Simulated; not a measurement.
# HfSiNH₆Cl₃O: geometry relaxation (part 1 of 2)

System: HfSiNH₆Cl₃O.
Method: RHF/def2-SVP.

The input holds or restrains some coordinates. It belongs to a series of runs on one base structure; here: pulled along the bonds that form and break, towards end B. Figures and captions count atoms from 1; the log counts them from 0 in places.

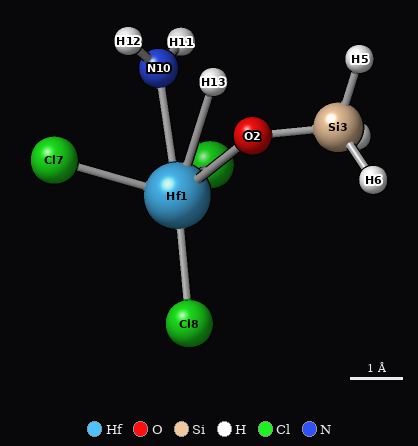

The input geometry (ball-and-stick view, seen at a tilt; atoms are numbered from 1 in the order of the input). Sticks mark near contacts.

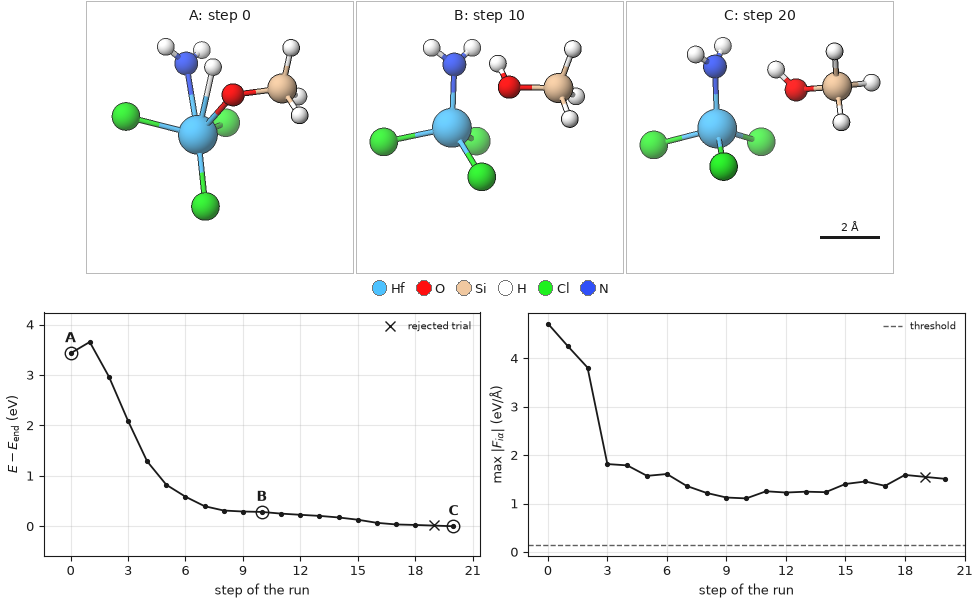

Frames of the restrained relaxation (ball-and-stick view, seen at a tilt) above the curves, on which the letters mark them (the first geometry is step 0 here and step 1 in the log).

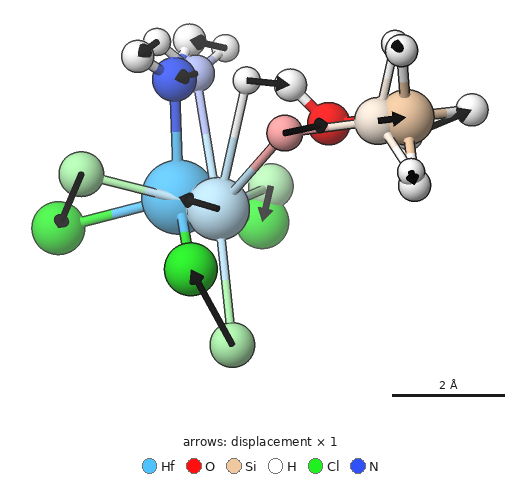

Start (faint) and end (solid) with the displacements as black arrows, at true length (ball-and-stick view, seen at a tilt). The two geometries are laid on each other by the best rigid fit. The atom that moves furthest after the best rigid fit is Cl7 (1.77 Å). Largest moves by element: Cl 1.77 Å, H 1.29 Å, O 1.20 Å, Hf 0.94 Å, N 0.56 Å, Si 0.51 Å. Among the contacts that change: Hf1–O2 2.420 → 3.260 Å, Hf1–H13 2.448 → 3.122 Å, O2–H13 1.487 → 0.972 Å, Hf1–N10 2.510 → 2.148 Å. New bonds form: O2–H13 (1.49 → 0.97 Å). Bonds break: Hf1–O2 (2.42 → 3.26 Å). Among the angles that change: Cl8–Hf1–N10 176.6° → 111.8°, Cl7–Hf1–N10 67.2° → 105.4°, Cl9–Hf1–N10 72.8° → 110.9°. Over 20 geometry steps the energy falls by 3.429 eV. Largest force component: 4.7 eV/Å at the start, 1.5 eV/Å at the end. The line search rejected the trial step at point 19 (counted from 0) and went back. (Atoms are counted from 1 in the order of the input.)

The input and output of the run follow.

The input
```yaml
crystal:
  periodic: [false, false, false]
  atoms:
    - { symbol: Hf, position_ang: [0.0, 0.0, 0.0] }
    - { symbol: O, position_ang: [0.0, 0.0, 2.42] }
    - { symbol: Si, position_ang: [-1.3147, -0.4067, 3.3836] }
    - { symbol: H, position_ang: [-2.239, -1.2403, 2.6204] }
    - { symbol: H, position_ang: [-0.8506, -1.1432, 4.5557] }
    - { symbol: H, position_ang: [-1.9987, 0.8095, 3.8133] }
    - { symbol: Cl, position_ang: [2.3764, 0.0, -0.8392] }
    - { symbol: Cl, position_ang: [-1.1869, 2.0563, -0.8392] }
    - { symbol: Cl, position_ang: [-1.1869, -2.0563, -0.8392] }
    - { symbol: "N", position_ang: [1.31, -1.9893, 0.7915] }
    - { symbol: H, position_ang: [0.8709, -2.954, 0.7746] }
    - { symbol: H, position_ang: [2.3024, -1.8649, 1.1426] }
    - { symbol: H, position_ang: [0.7831, -1.1892, 1.9914] }
basis:
  gaussian: { orbitals: def2-SVP }
hamiltonian:
  xc: hf
relax:
  f_tol: 0.15
  max_steps: 25
  restrain:
    - { distance: [0, 9], at: 2.21, k: 30.0 }
    - { distance: [12, 1], at: 1.01, k: 30.0 }
    - { distance: [0, 1], at: 3.27, k: 30.0 }
    - { distance: [12, 9], at: 2.26, k: 30.0 }
```

Launched with:
```bash
dft run input.yaml --threads 4 --pin off --max-ram 5120MiB --backend cpu --events-out ev --progress --plain --runs-dir out
```

Log
```
The last accepted step is kept in [file] (removed where the run ends without a failure and the disk answers)
Engine: dft, x86_64-unknown-linux-gnu
Functional definition: HF
  exchange = exact_x
  correlation = 0
1661 factors; integrals over basis functions are off by at most 4.0e-4 eV
mean field evaluation 1: about -50260.4125 eV, gradient 5.0e1 eV
mean field evaluation 2: about -50260.5478 eV, gradient 5.1e1 eV
mean field evaluation 4: about -50267.3517 eV, gradient 3.8e0 eV
mean field evaluation 8: about -50267.4301 eV, gradient 4.5e-1 eV
mean field -50267.43189722 eV, -1847.2940497337 hartree, gradient 2.7e-5 eV, S^2 0.000000; 0 other end points of the search recorded, 0 dependent functions left out
the calculation of the forces begins
reference -50267.43189722 eV, -1847.2940497337 hartree; 49, 49 occupied and 113, 113 virtual orbitals, 1661 factors
relax step   1: F+E_penalty+E_count = -50267.43189722 eV  Δ(F+E_penalty+E_count) = +0.000e0 eV  max|allowed force component| = 4.718e0 eV/Å  E_restraint = 23.47495114 eV  max|allowed force component, restraints' pulls added| = 2.153e1 eV/Å  Δτ_max = 0.0000 Å  (39 SCF iters, accepted)
  distance Hf 0 - N 9 = 2.5100 Å
  distance H 12 - O 1 = 1.4870 Å
  distance Hf 0 - O 1 = 2.4200 Å
  distance H 12 - N 9 = 1.5354 Å
these checks for a lower state are left out or cut short: starts, cluster_reference, orbital_swaps, neighbouring_geometries, increment
1661 factors; integrals over basis functions are off by at most 4.0e-4 eV
mean field evaluation 16: about -50266.8025 eV, gradient 4.0e0 eV
mean field -50267.20788748 eV, -1847.2858175278 hartree, gradient 1.0e-5 eV, S^2 0.000000; 0 other end points of the search recorded, 0 dependent functions left out
[... from here on the field's lines of each further geometry are left out, up to the last ...]
relax step   2: F+E_penalty+E_count = -50267.20788748 eV  Δ(F+E_penalty+E_count) = +2.240e-1 eV  max|allowed force component| = 4.254e0 eV/Å  E_restraint = 9.94094335 eV  max|allowed force component, restraints' pulls added| = 1.571e1 eV/Å  Δτ_max = 0.1949 Å  (43 SCF iters, accepted)
relax step   3: F+E_penalty+E_count = -50267.89291406 eV  Δ(F+E_penalty+E_count) = -6.850e-1 eV  max|allowed force component| = 3.808e0 eV/Å  E_restraint = 3.07992503 eV  max|allowed force component, restraints' pulls added| = 7.792e0 eV/Å  Δτ_max = 0.1948 Å  (44 SCF iters, accepted)
relax step   4: F+E_penalty+E_count = -50268.77109072 eV  Δ(F+E_penalty+E_count) = -8.782e-1 eV  max|allowed force component| = 1.815e0 eV/Å  E_restraint = 0.36128430 eV  max|allowed force component, restraints' pulls added| = 3.267e0 eV/Å  Δτ_max = 0.1945 Å  (45 SCF iters, accepted)
relax step   5: F+E_penalty+E_count = -50269.57549417 eV  Δ(F+E_penalty+E_count) = -8.044e-1 eV  max|allowed force component| = 1.788e0 eV/Å  E_restraint = 0.05793546 eV  max|allowed force component, restraints' pulls added| = 1.614e0 eV/Å  Δτ_max = 0.1948 Å  (42 SCF iters, accepted)
relax step   6: F+E_penalty+E_count = -50270.03895286 eV  Δ(F+E_penalty+E_count) = -4.635e-1 eV  max|allowed force component| = 1.571e0 eV/Å  E_restraint = 0.06492518 eV  max|allowed force component, restraints' pulls added| = 6.951e-1 eV/Å  Δτ_max = 0.1956 Å  (37 SCF iters, accepted)
relax step   7: F+E_penalty+E_count = -50270.27544045 eV  Δ(F+E_penalty+E_count) = -2.365e-1 eV  max|allowed force component| = 1.609e0 eV/Å  E_restraint = 0.06649695 eV  max|allowed force component, restraints' pulls added| = 6.444e-1 eV/Å  Δτ_max = 0.1999 Å  (35 SCF iters, accepted)
relax step   8: F+E_penalty+E_count = -50270.46390114 eV  Δ(F+E_penalty+E_count) = -1.885e-1 eV  max|allowed force component| = 1.362e0 eV/Å  E_restraint = 0.07682756 eV  max|allowed force component, restraints' pulls added| = 3.052e-1 eV/Å  Δτ_max = 0.1928 Å  (35 SCF iters, accepted)
relax step   9: F+E_penalty+E_count = -50270.54978830 eV  Δ(F+E_penalty+E_count) = -8.589e-2 eV  max|allowed force component| = 1.219e0 eV/Å  E_restraint = 0.07177551 eV  max|allowed force component, restraints' pulls added| = 2.552e-1 eV/Å  Δτ_max = 0.1950 Å  (34 SCF iters, accepted)
relax step  10: F+E_penalty+E_count = -50270.56950887 eV  Δ(F+E_penalty+E_count) = -1.972e-2 eV  max|allowed force component| = 1.124e0 eV/Å  E_restraint = 0.07482788 eV  max|allowed force component, restraints' pulls added| = 1.726e-1 eV/Å  Δτ_max = 0.1094 Å  (37 SCF iters, accepted)
relax step  11: F+E_penalty+E_count = -50270.57786707 eV  Δ(F+E_penalty+E_count) = -8.358e-3 eV  max|allowed force component| = 1.106e0 eV/Å  E_restraint = 0.07547552 eV  max|allowed force component, restraints' pulls added| = 4.562e-1 eV/Å  Δτ_max = 0.1627 Å  (36 SCF iters, accepted)
relax step  12: F+E_penalty+E_count = -50270.61122147 eV  Δ(F+E_penalty+E_count) = -3.335e-2 eV  max|allowed force component| = 1.253e0 eV/Å  E_restraint = 0.07120876 eV  max|allowed force component, restraints' pulls added| = 1.828e-1 eV/Å  Δτ_max = 0.2000 Å  (36 SCF iters, accepted)
relax step  13: F+E_penalty+E_count = -50270.63451006 eV  Δ(F+E_penalty+E_count) = -2.329e-2 eV  max|allowed force component| = 1.227e0 eV/Å  E_restraint = 0.07343783 eV  max|allowed force component, restraints' pulls added| = 2.845e-1 eV/Å  Δτ_max = 0.1959 Å  (37 SCF iters, accepted)
relax step  14: F+E_penalty+E_count = -50270.65622225 eV  Δ(F+E_penalty+E_count) = -2.171e-2 eV  max|allowed force component| = 1.244e0 eV/Å  E_restraint = 0.07117593 eV  max|allowed force component, restraints' pulls added| = 3.532e-1 eV/Å  Δτ_max = 0.1950 Å  (37 SCF iters, accepted)
relax step  15: F+E_penalty+E_count = -50270.68731644 eV  Δ(F+E_penalty+E_count) = -3.109e-2 eV  max|allowed force component| = 1.234e0 eV/Å  E_restraint = 0.07308449 eV  max|allowed force component, restraints' pulls added| = 5.028e-1 eV/Å  Δτ_max = 0.1665 Å  (37 SCF iters, accepted)
relax step  16: F+E_penalty+E_count = -50270.73206854 eV  Δ(F+E_penalty+E_count) = -4.475e-2 eV  max|allowed force component| = 1.404e0 eV/Å  E_restraint = 0.07337024 eV  max|allowed force component, restraints' pulls added| = 5.247e-1 eV/Å  Δτ_max = 0.1959 Å  (35 SCF iters, accepted)
relax step  17: F+E_penalty+E_count = -50270.79373449 eV  Δ(F+E_penalty+E_count) = -6.167e-2 eV  max|allowed force component| = 1.455e0 eV/Å  E_restraint = 0.07618765 eV  max|allowed force component, restraints' pulls added| = 3.384e-1 eV/Å  Δτ_max = 0.2000 Å  (35 SCF iters, accepted)
relax step  18: F+E_penalty+E_count = -50270.82582236 eV  Δ(F+E_penalty+E_count) = -3.209e-2 eV  max|allowed force component| = 1.366e0 eV/Å  E_restraint = 0.07249900 eV  max|allowed force component, restraints' pulls added| = 4.534e-1 eV/Å  Δτ_max = 0.1921 Å  (34 SCF iters, accepted)
relax step  19: F+E_penalty+E_count = -50270.83583632 eV  Δ(F+E_penalty+E_count) = -1.001e-2 eV  max|allowed force component| = 1.591e0 eV/Å  E_restraint = 0.07059928 eV  max|allowed force component, restraints' pulls added| = 6.291e-1 eV/Å  Δτ_max = 0.1947 Å  (35 SCF iters, accepted)
relax step  20: F+E_penalty+E_count = -50270.84322437 eV  Δ(F+E_penalty+E_count) = -7.388e-3 eV  max|allowed force component| = 1.540e0 eV/Å  E_restraint = 0.07808694 eV  max|allowed force component, restraints' pulls added| = 4.271e-1 eV/Å  Δτ_max = 0.1482 Å  (35 SCF iters, rejected (line search))
the calculation of the forces begins
reference -50270.86131559 eV, -1847.4200785342 hartree; 49, 49 occupied and 113, 113 virtual orbitals, 1661 factors
relax step  21: F+E_penalty+E_count = -50270.86131559 eV  Δ(F+E_penalty+E_count) = -2.548e-2 eV  max|allowed force component| = 1.511e0 eV/Å  E_restraint = 0.08160102 eV  max|allowed force component, restraints' pulls added| = 4.786e-2 eV/Å  Δτ_max = 0.0740 Å  (38 SCF iters, accepted)
  distance Hf 0 - N 9 = 2.1478 Å
  distance H 12 - O 1 = 0.9717 Å
  distance Hf 0 - O 1 = 3.2598 Å
  distance H 12 - N 9 = 2.2612 Å
1661 factors; integrals over basis functions are off by at most 1.1e-3 eV
mean field evaluation 192: about -50270.8610 eV, gradient 2.9e-1 eV
mean field -50270.86131559 eV, -1847.4200785342 hartree, gradient 2.2e-5 eV, S^2 0.000000; 1 other end points of the search recorded, 0 dependent functions left out
the calculation of the forces begins
reference -50270.86131559 eV, -1847.4200785342 hartree; 49, 49 occupied and 113, 113 virtual orbitals, 1661 factors
Total energy: -50270.86131559 eV, -1847.4200785342 hartree
Atom 0 at     0.583645    -0.420714    -0.605882 Å, force     0.825294    -1.130720     1.510827 eV/Å
Atom 1 at    -0.823886    -0.861531     2.301163 Å, force     1.208023    -0.439208    -0.189505 eV/Å
Atom 2 at    -1.731101    -0.527153     3.650490 Å, force     0.017366    -0.007411    -0.005220 eV/Å
Atom 3 at    -2.925098    -1.396165     3.684031 Å, force    -0.001507     0.000080     0.000285 eV/Å
Atom 4 at    -0.913543    -0.775392     4.861434 Å, force    -0.003603     0.005988     0.004199 eV/Å
Atom 5 at    -2.155511     0.885967     3.617123 Å, force    -0.003368    -0.004062    -0.008037 eV/Å
Atom 6 at     1.985254    -0.268407    -2.505589 Å, force    -0.001377     0.006606    -0.016601 eV/Å
Atom 7 at     0.375146     1.821763     0.142053 Å, force    -0.000805     0.016971    -0.000030 eV/Å
Atom 8 at    -1.376634    -1.526360    -1.345534 Å, force    -0.004459     0.012315     0.003314 eV/Å
Atom 9 at     1.660018    -1.633079     0.802897 Å, force    -0.884477     1.040991    -1.215129 eV/Å
Atom 10 at     1.548000    -2.632666     0.861934 Å, force     0.010226     0.018950    -0.010173 eV/Å
Atom 11 at     2.574767    -1.394462     1.152277 Å, force    -0.047860    -0.008928    -0.020047 eV/Å
Atom 12 at     0.064943    -1.249900     2.359103 Å, force    -1.113454     0.488429    -0.053881 eV/Å
Dipole moment:     0.313870    -0.393109     0.588149 e Å
```

Trajectory as extended XYZ (Å, eV, eV/Å), 17 of the 21 frames kept, from step=1 to step=21
```
13
Properties=species:S:1:pos:R:3:forces:R:3 step=1 energy=-50267.43190
Hf    0.0000    0.0000    0.0000    2.1339  -2.6152   1.1283
O     0.0000    0.0000    2.4200   -0.2003  -1.1978  -3.4642
Si   -1.3147   -0.4067    3.3836    0.7964   0.5445   0.0040
H    -2.2390   -1.2403    2.6204   -0.3012  -0.2507  -0.2785
H    -0.8506   -1.1432    4.5557    0.1308  -0.2352   0.2737
H    -1.9987    0.8095    3.8133   -0.2102   0.2990   0.0662
Cl    2.3764    0.0000   -0.8392   -1.7075   1.4735  -0.1000
Cl   -1.1869    2.0563   -0.8392    0.9046  -1.6219   0.7485
Cl   -1.1869   -2.0563   -0.8392    0.1524   1.9980   0.3096
N     1.3100   -1.9893    0.7915   -1.7878   2.4520   4.7176
H     0.8709   -2.9540    0.7746    1.5300   1.9297   0.4418
H     2.3024   -1.8649    1.1426   -1.9326  -1.2433  -1.3231
H     0.7831   -1.1892    1.9914    0.4916  -1.5325  -2.5240
13
Properties=species:S:1:pos:R:3:forces:R:3 step=2 energy=-50267.20789
Hf    0.0639   -0.0882   -0.1616    1.9374  -2.4468   1.5623
O     0.0532   -0.0635    2.5454    1.8944  -2.8227  -4.2538
Si   -1.3222   -0.4090    3.3987    0.2809  -0.1290   0.6971
H    -2.2411   -1.2424    2.6172   -0.1879  -0.1145  -0.2723
H    -0.8515   -1.1473    4.5617   -0.1505  -0.3227   0.5046
H    -2.0011    0.8140    3.8143   -0.1272   0.3421  -0.0389
Cl    2.3622    0.0189   -0.8446   -0.6420   1.5582  -0.7282
Cl   -1.1738    2.0331   -0.8302    0.9302  -1.6443   0.6358
Cl   -1.1882   -2.0371   -0.8390   -0.3161   1.1860  -0.2685
N     1.3072   -1.9769    0.7059   -1.2645   1.4352   2.9598
H     0.8834   -2.9351    0.7775    1.1936   1.6909   0.1358
H     2.2775   -1.8764    1.1240   -2.0015  -0.8482  -1.2896
H     0.6965   -1.0682    2.1063   -1.5469   2.1159   0.3558
13
Properties=species:S:1:pos:R:3:forces:R:3 step=3 energy=-50267.89291
Hf    0.1168   -0.1645   -0.2723    1.5711  -2.0486   1.6886
O     0.0971   -0.1222    2.6306    1.8762  -1.8056  -3.8085
Si   -1.3216   -0.4150    3.4112   -0.2910  -0.4519   1.0426
H    -2.2422   -1.2424    2.6140   -0.0346  -0.0054  -0.2438
H    -0.8558   -1.1528    4.5711   -0.3199  -0.3909   0.6673
H    -2.0008    0.8178    3.8122    0.0603   0.2858  -0.1407
Cl    2.3640    0.0408   -0.8607    0.4063   1.6129  -1.1017
Cl   -1.1603    2.0098   -0.8223    0.9667  -1.6994   0.6202
Cl   -1.1971   -2.0289   -0.8484   -0.7976   0.3897  -0.6429
N     1.3049   -1.9744    0.6224   -0.6900   1.0765   1.9798
H     0.8947   -2.9171    0.7762    0.7356   1.3914  -0.0482
H     2.2495   -1.8837    1.1066   -2.0708  -0.4999  -1.3888
H     0.6169   -0.9455    2.2349   -1.4125   2.1455   1.3761
```

Timing: the run behind this (13 atoms in its input) took 37 s of wall time on 4 threads of Intel Xeon 6975P-C (Granite Rapids), with a peak memory of 0.56 GiB. The host was shared, so the time is rough. The program was a development build.
